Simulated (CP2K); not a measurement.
# The C K edge of methyl formate in the gas phase

Methyl formate (C₂H₄O₂) as a free molecule: its C 1s excitations, computed by linear-response time-dependent DFT in CP2K (PBE with 45 % exact exchange, aug-cc-pVDZ basis) at a relaxed geometry; the core level is corrected by the GW2X method. Each line is drawn as a Gaussian of 0.5 eV full width. Dashed lines mark the ionisation thresholds.

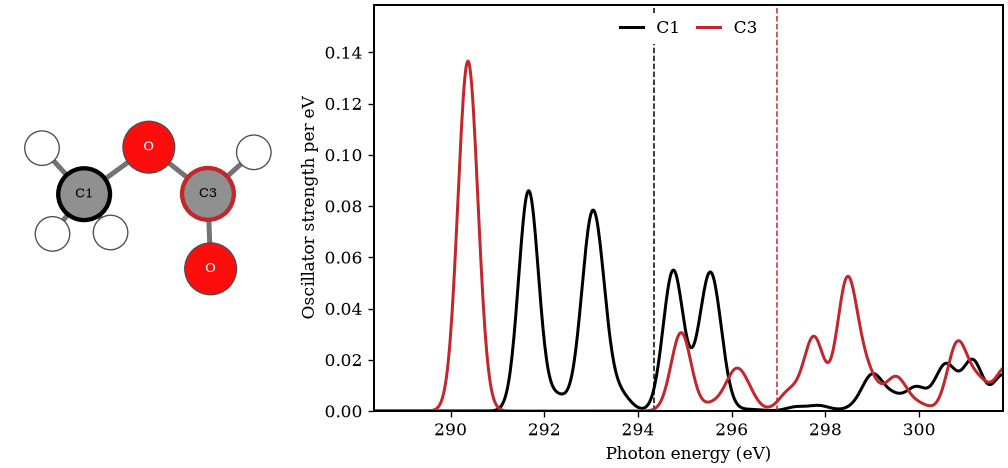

The first maxima lie at 290.4 eV for C3 (bonded to two O and H) and 291.7 eV for C1 (bonded to O and three H). The level of C3 is the deepest: its ionisation energy, 297.0 eV, exceeds that of C1 by 2.6 eV. Against measured spectra such C 1s lines come out up to 2.5 eV too high, by how much varies from molecule to molecule. Vibrations aren't included. Above the threshold the continuum is cut into single lines by the finite basis, so their positions mean little.

Measured cost: 14 s on 2 threads of Arm Neoverse V2, shared host (CP2K, core-level spectrum, PBEh(45%), all-electron, C2H4O2, 8 atoms, basis aug-cc-pVDZ).
